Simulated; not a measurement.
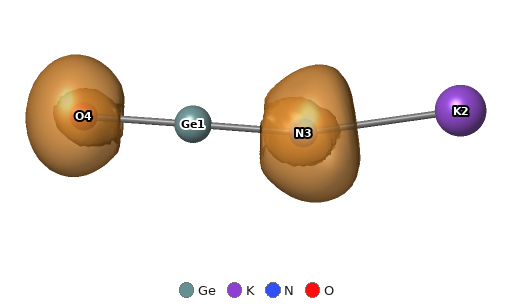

The picture shows: GeKNO (SMILES [O]=[Ge]=[N][K]). Isosurface of the electron localisation function at 0.75 (orange), seen at a tilt. Core shells and regions of very low density are left out.

Geometry: r2SCAN-D4/def2-SVP.

The calculation used isolated molecule in a Gaussian basis; Kohn-Sham density functional theory, functional PBE0.

### What do the ELF domains correspond to?

The surface consists of one region wrapped around N (its valence shell) and one region wrapped around O (its valence shell).

Values along some short contacts:
Ge–O (1.65 Å): the ELF peaks at about 0.75 in the valence shell of O, 0.6 Å from its nucleus, and is about 0.35 at the midpoint. Ge–N (1.66 Å): the ELF peaks at about 0.70 in the valence shell of N, 0.6 Å from its nucleus, and is about 0.35 at the midpoint.

The run behind this (4 atoms in its input) took 10 s of wall time on one thread of Arm Neoverse V1. The host was shared, and the program was a development build.
